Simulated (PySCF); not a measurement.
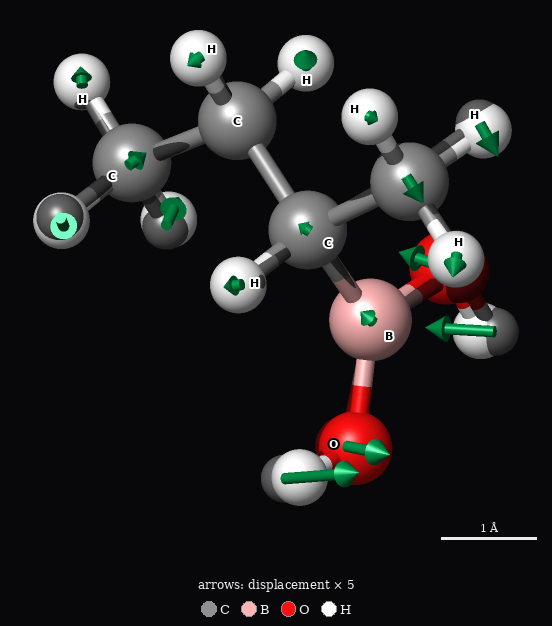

A relaxation of C$_{4}$H$_{11}$BO$_{2}$. The starting structure is drawn faded, the final one solid; green arrows show the displacements, 5 times their true length. The two geometries are superimposed by the best rigid fit.

A ball-and-stick model, seen from a free direction.

The start comes from GFN2-xTB. Its atoms were then displaced at random by about 0.01 Å.

These are results of PySCF 2.14.0, density-fitted response routines, PBE0-D3(BJ)/def2-SVP geometry optimisation, gas phase, not measurements. 

> Which element moves most?

Hydrogen: up to 0.24 Å, against 0.15 Å for oxygen.

> Describe the change and its energy.

After 8 geometry steps the energy has fallen by 3.76 kcal/mol. An H atom moves most after the best rigid fit: 0.24 Å. Largest moves by element: H 0.24 Å, O 0.15 Å, C 0.07 Å, B 0.04 Å. Some distances before and after: C–H 1.060 → 1.103 Å, C–C 1.552 → 1.520 Å, B–C 1.605 → 1.586 Å, C–C 1.515 → 1.531 Å. Bond angles that change, for instance: B–O–H 116.1° → 112.4°, C–C–B 112.8° → 109.4°, C–C–C 108.0° → 111.4°. Cost: 2.6 min on 1 thread of Arm Neoverse N1, on a shared host.
